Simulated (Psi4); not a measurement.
# Single-point calculation, with input and output: TiNH$_{3}$OF$_{2}$

- system: TiNH$_{3}$OF$_{2}$, SMILES [NH2][Ti]([OH])([F])[F]
- method: r2SCAN/cc-pVDZ, RKS (Psi4 1.11)

The geometry comes from this level: PBE0-D4/def2-TZVP.

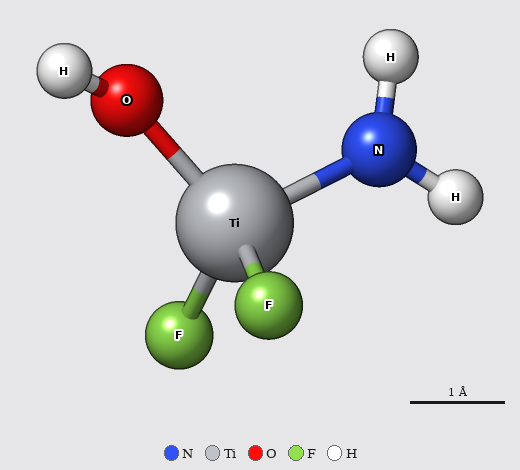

Figure 1. The structure as given in the input (ball-and-stick view, seen at a tilt). Sticks mark near contacts.

The input (job.py)
```python
import psi4

psi4.set_memory(1600000000)
psi4.set_num_threads(1)
psi4.set_output_file('output.dat', False)

mol = psi4.geometry("""
0 1
N     -0.483100     1.297900    -0.171700
Ti     0.433300    -0.323200    -0.205900
O     -0.549300    -1.476600     0.712200
F      0.686600    -0.822500    -1.882200
F      2.042700    -0.120400     0.492100
H     -0.189000     2.132800    -0.659500
H     -1.352300     1.451300     0.318900
H     -0.497100    -2.196200     1.340400
symmetry c1
""")

psi4.set_options({
    'basis': 'cc-pVDZ',
    'scf_type': 'df',
    'level_shift': 0.5,
})

e_tot = psi4.energy('r2scan')
print(f'r2scan energy: {e_tot:.10f} Eh')
```

Run on 1 thread of Intel Xeon (Sapphire Rapids), 16 GiB of memory available, shared host.

Launch command:
```bash
python job.py
```

What the program printed
```
Psi4 1.11 release

   => Loading Basis Set <=

    Name: CC-PVDZ
    Role: ORBITAL
    Keyword: BASIS

         ---------------------------------------------------------
                                   SCF
                              RKS Reference
                        1 Threads,   1525 MiB Core
         ---------------------------------------------------------

  ==> Geometry <==

    Molecular point group: c1
    Full point group: C1

    Geometry (in Angstrom), charge = 0, multiplicity = 1:

       Center              X                  Y                   Z               Mass
    ------------   -----------------  -----------------  -----------------  -----------------
         N           -0.945608992067     1.612738216388     0.049264315748    14.003074004430
         TI          -0.029208992067    -0.008361783612     0.015064315748    47.947941980000
         O           -1.011808992067    -1.161761783612     0.933164315748    15.994914619570
         F            0.224091007933    -0.507661783612    -1.661235684252    18.998403162730
         F            1.580191007933     0.194438216388     0.713064315748    18.998403162730
         H           -0.651508992067     2.447638216388    -0.438535684252     1.007825032230
         H           -1.814808992067     1.766138216388     0.539864315748     1.007825032230
         H           -0.959608992067    -1.881361783612     1.561364315748     1.007825032230

  Running in c1 symmetry.

  Rotational constants: A =      0.11036  B =      0.10574  C =      0.10368 [cm^-1]
  Rotational constants: A =   3308.42349  B =   3170.06478  C =   3108.11976 [MHz]
  Nuclear repulsion =  326.053706054759175

  Charge       = 0
  Multiplicity = 1
  Electrons    = 58
  Nalpha       = 29
  Nbeta        = 29

  ==> Algorithm <==

  SCF Algorithm Type is DF.
  DIIS enabled.
  MOM disabled.
  Fractional occupation disabled.
  Guess Type is SAD.
  Energy threshold   = 1.00e-06
  Density threshold  = 1.00e-06
  Integral threshold = 1.00e-12

  ==> Primary Basis <==

  Basis Set: CC-PVDZ
    Blend: CC-PVDZ
    Number of shells: 48
    Number of basis functions: 114
    Number of Cartesian functions: 124
    Spherical Harmonics?: true
    Max angular momentum: 3

  ==> DFT Potential <==

   => LibXC <=

    Version 7.1.2

   => Composite Functional: R2SCAN <=

    r2SCAN Meta-GGA XC Functional  (0.1021/acs.jpclett.0c02405)

    Deriv               =              1
    GGA                 =           TRUE
    Meta                =           TRUE

    Exchange Hybrid     =          FALSE
    MP2 Hybrid          =          FALSE

   => Exchange Functionals <=

    1.0000   XC_MGGA_X_R2SCAN

   => Correlation Functionals <=

    1.0000   XC_MGGA_C_R2SCAN

   => LibXC Density Thresholds  <==

    XC_MGGA_C_R2SCAN:  1.00E-15
    XC_MGGA_X_R2SCAN:  1.00E-11

   => Molecular Quadrature <=

    Radial Scheme          =       TREUTLER
    Pruning Scheme         =           NONE
    Nuclear Scheme         =       TREUTLER

    Blocking Scheme        =         OCTREE
    BS radius alpha        =              1
    Pruning alpha          =              1
    Radial Points          =             75
    Spherical Points       =            302
    Total Points           =         174578
    Total Blocks           =           1375
    Max Points             =            256
    Max Functions          =            114
    Weights Tolerance      =       1.00E-15

   => Loading Basis Set <=

    Name: (CC-PVDZ AUX)
    Role: JKFIT
    Keyword: DF_BASIS_SCF

  ==> Integral Setup <==

  DFHelper Memory: AOs need 0.066 GiB; user supplied 0.066 GiB.
  SCF_SUBTYPE=INCORE selected. In-core MEM_DF algorithm will be used.
  Using in-core AOs.

  ==> MemDFJK: Density-Fitted J/K Matrices <==

    J tasked:                   Yes
    K tasked:                    No
    wK tasked:                   No
    Memory [MiB]:                67
    Algorithm:                 Core
    Schwarz Cutoff:           1E-12
    Mask sparsity (%):       0.0462
    Fitting Condition:        1E-10

   => Auxiliary Basis Set <=

  Basis Set: (CC-PVDZ AUX)
    Blend: CC-PVDZ-JKFIT + DEF2-UNIVERSAL-JKFIT
    Number of shells: 181
    Number of basis functions: 613
    Number of Cartesian functions: 776
    Spherical Harmonics?: true
    Max angular momentum: 6

  Cached 50.0% of DFT collocation blocks in 0.576 [GiB].

  Minimum eigenvalue in the overlap matrix is 8.4569452937E-05.
  Reciprocal condition number of the overlap matrix is 1.6048236225E-05.
    Using symmetric orthogonalization.

  ==> Pre-Iterations <==

  SCF Guess: Superposition of Atomic Densities via on-the-fly atomic UHF (no occupation information).

   -------------------------
    Irrep   Nso     Nmo
   -------------------------
     A        114     114
   -------------------------
    Total     114     114
   -------------------------

  ==> Iterations <==

                           Total Energy        Delta E     RMS |[F,P]|

   @DF-RKS iter SAD: -1179.75050827598648   -1.17975e+03   0.00000e+00
   @DF-RKS iter   1: -1180.44211346420707   -6.91605e-01   1.10755e-02 ADIIS/DIIS/SHIFT
   @DF-RKS iter   2: -1180.39157878433207    5.05347e-02   1.24108e-02 ADIIS/DIIS/SHIFT
   @DF-RKS iter   3: -1180.95963072856262   -5.68052e-01   4.31969e-03 ADIIS/DIIS
   @DF-RKS iter   4: -1181.04257435783188   -8.29436e-02   1.46802e-03 ADIIS/DIIS
   @DF-RKS iter   5: -1181.05512324183019   -1.25489e-02   3.83861e-04 ADIIS/DIIS
   @DF-RKS iter   6: -1181.05582684694832   -7.03605e-04   1.30182e-04 ADIIS/DIIS
   @DF-RKS iter   7: -1181.05591686452999   -9.00176e-05   4.56189e-05 DIIS
   @DF-RKS iter   8: -1181.05592679809274   -9.93356e-06   1.81013e-05 DIIS
   @DF-RKS iter   9: -1181.05592871914541   -1.92105e-06   2.37583e-06 DIIS
   @DF-RKS iter  10: -1181.05592874462445   -2.54790e-08   1.06349e-06 DIIS
   @DF-RKS iter  11: -1181.05592875002685   -5.40240e-09   2.30938e-07 DIIS
  Energy and wave function converged.

  ==> Post-Iterations <==

   Electrons on quadrature grid:
      Ntotal   =   57.9999578771 ; deviation = -4.212e-05

    Orbital Energies [Eh]
    ---------------------

    Doubly Occupied:

       1A   -178.513753     2A    -24.484873     3A    -24.480892
       4A    -19.830779     5A    -18.994019     6A    -16.528197
       7A    -16.526487     8A    -16.525728     9A    -14.170013
      10A     -2.370355    11A     -1.498794    12A     -1.495046
      13A     -1.485305    14A     -1.093431    15A     -1.086281
      16A     -0.957347    17A     -0.804413    18A     -0.487019
      19A     -0.466054    20A     -0.400776    21A     -0.393936
      22A     -0.381136    23A     -0.376689    24A     -0.376224
      25A     -0.357477    26A     -0.352961    27A     -0.328136
      28A     -0.316577    29A     -0.251233

    Virtual:

      30A     -0.106700    31A     -0.090781    32A     -0.064202
      33A     -0.052976    34A     -0.043522    35A     -0.005012
      36A      0.026959    37A      0.046066    38A      0.052906
      39A      0.114436    40A      0.130911    41A      0.141594
      42A      0.144490    43A      0.156630    44A      0.157745
      45A      0.169384    46A      0.182999    47A      0.192189
      48A      0.255065    49A      0.277245    50A      0.308165
      51A      0.573951    52A      0.579990    53A      0.613591
      54A      0.652935    55A      0.676839    56A      0.693828
      57A      0.715532    58A      0.724507    59A      0.747474
      60A      0.831914    61A      0.865117    62A      0.900299
      63A      0.919253    64A      0.977902    65A      0.991800
      66A      1.025692    67A      1.057464    68A      1.070680
      69A      1.111523    70A      1.153908    71A      1.234791
      72A      1.263244    73A      1.305547    74A      1.396429
      75A      1.425125    76A      1.432259    77A      1.448965
      78A      1.459577    79A      1.478356    80A      1.509362
      81A      1.547339    82A      1.609362    83A      1.619438
      84A      1.654024    85A      1.675531    86A      1.749475
      87A      1.824466    88A      1.902852    89A      2.084346
      90A      2.163863    91A      2.252969    92A      2.289592
      93A      2.342395    94A      2.404792    95A      2.560603
      96A      2.650438    97A      2.686489    98A      2.746045
      99A      2.792251   100A      2.905549   101A      3.002259
     102A      3.023506   103A      3.066129   104A      3.579176
     105A      3.581094   106A      3.591680   107A      3.611825
     108A      3.684737   109A      3.707655   110A      3.737625
     111A      3.746555   112A      3.806232   113A      3.834550
     114A      3.978600

    Final Occupation by Irrep:
              A
    DOCC [    29 ]
    NA   [    29 ]
    NB   [    29 ]

  @DF-RKS Final Energy: -1181.05592875002685

   => Energetics <=

    Nuclear Repulsion Energy =            326.0537060547591750
    One-Electron Energy =               -2272.9337832358219202
    Two-Electron Energy =                 845.3375384364092042
    DFT Exchange-Correlation Energy =     -79.5133900053732674
    Empirical Dispersion Energy =           0.0000000000000000
    VV10 Nonlocal Energy =                  0.0000000000000000
    Total Energy =                      -1181.0559287500268510

Computation Completed

Properties will be evaluated at   0.000000,   0.000000,   0.000000 [a0]

Properties computed using the SCF density matrix

 Multipole Moments:

 ------------------------------------------------------------------------------------
     Multipole            Electronic (a.u.)      Nuclear  (a.u.)        Total (a.u.)
 ------------------------------------------------------------------------------------

 L = 1.  Multiply by 2.5417464519 to convert [e a0] to [Debye]
 Dipole X            :          4.0427582           -4.8069370           -0.7641789
 Dipole Y            :         -2.3152375            2.5029735            0.1877361
 Dipole Z            :         -1.7193348            2.4013323            0.6819975
 Magnitude           :                                                    1.0413140

 ------------------------------------------------------------------------------------

	total time  =         22 seconds =       0.37 minutes
```

Standard output
```
r2scan energy: -1181.0559287500 Eh
```

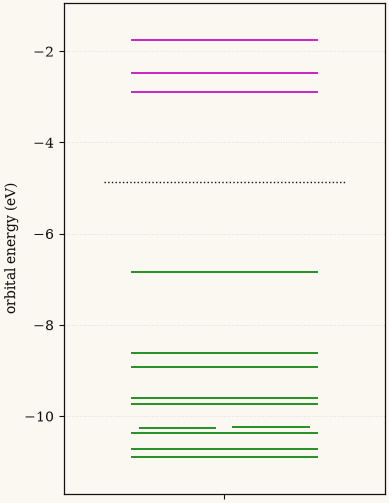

Figure 2. Orbital energies near the frontier; the dotted line parts filled from empty levels, and levels within 0.02 eV of each other stand side by side. Highest filled −6.84 eV, lowest empty −2.90 eV, 3.94 eV apart.

Results in brief

```csv
quantity,value
outcome,converged
total energy,−1181.055929 hartree
basis functions,114
HOMO,−6.84 eV
LUMO,−2.90 eV
dipole moment,2.65 D
wall time,23 s
peak memory,1.4 GiB
```
